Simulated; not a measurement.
# Phonon sideband

A model of a colour centre with displaced harmonic modes; the modes are chosen for illustration and stand for no material. The left panel shows two vibrations and how strongly an electronic transition excites each, the right one the spectrum that follows, at 4 K and 400 K. The transition without any vibration lies at 2.804 eV (dashed).

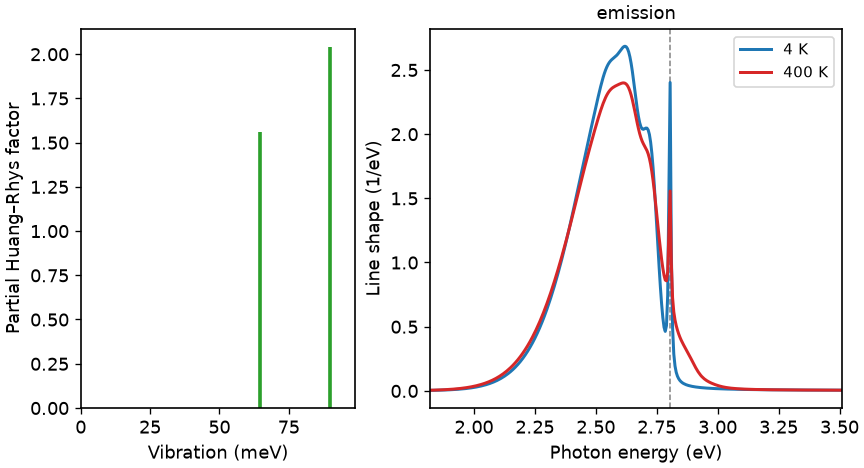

The Huang–Rhys factors add up to 3.60, the mean number of quanta that the transition leaves behind at low temperature. The mode at 90.0 meV carries the largest part of the relaxation energy, which is 0.28 eV in all. At absolute zero the zero-phonon line has a share exp(−3.60) = 0.027 of the line shape, before the factor of the photon energy that emission and absorption add; the rest makes the sideband.

Values given without a source come from calculations.

Measured cost: 0.46 s on 1 thread of Arm Neoverse N1, shared host (sum-sidebands (post-processing)).
